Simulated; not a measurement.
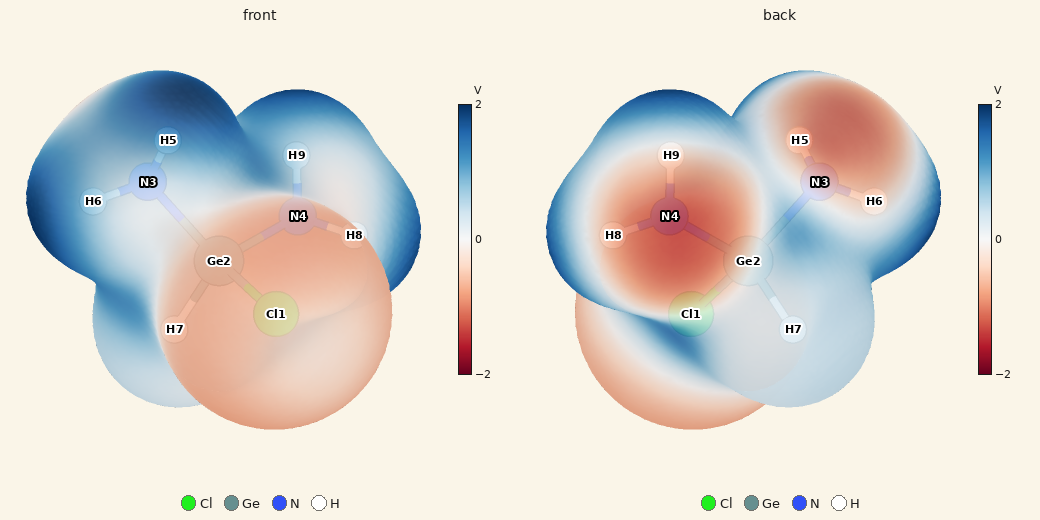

ClGeH5N2. The electrostatic potential painted on the density surface at 0.002 e/bohr³, seen from the front and from behind; the colour scale runs from red (negative) to blue (positive).

Geometry: B3LYP-D3(BJ)/def2-SVP.

The calculation used isolated molecule in a Gaussian basis; Kohn-Sham density functional theory, functional PBE0.

The calculation's input:

```
crystal:
  periodic: [false, false, false]
  atoms:
    - {symbol: Cl, position_ang: [0.135096, -1.728867, 1.525845]}
    - {symbol: Ge, position_ang: [-0.864692, -2.088290, -0.411471]}
    - {symbol: "N", position_ang: [-2.682202, -1.940511, -0.320788]}
    - {symbol: N, position_ang: [-0.272570, -0.820678, -1.584389]}
    - {symbol: H, position_ang: [-3.023355, -1.112951, 0.165744]}
    - {symbol: H, position_ang: [-3.156118, -2.758953, 0.057086]}
    - {symbol: H, position_ang: [-0.500998, -3.522500, -0.810253]}
    - {symbol: H, position_ang: [0.582153, -0.343204, -1.306088]}
    - {symbol: H, position_ang: [-0.984575, -0.132931, -1.823711]}
basis:
  gaussian:
    orbitals: def2-TZVPD
hamiltonian:
  xc: {name: PBE0}
output:
  forces: true
  orbitals: {seedname: orbitals}
```

Run with:

```sh
dft run input.yaml --threads 2 --pin off --max-ram 4350MiB --events-out events.jsonl --progress --plain --runs-dir runs
```

> Which sites attract a positive test charge, and which a negative one?

A positive charge is drawn to the negative regions and a negative charge to the positive ones. The most negative region (about −1.3 V) lies over N4, the most positive (about +2.0 V) over H5 and H6. N4 is a likely acceptor of a hydrogen bond.

The run behind this (9 atoms in its input) needed 8.1 s of wall time on 2 threads of Arm Neoverse V1. The host was shared, so the time is rough. The program was a development build.
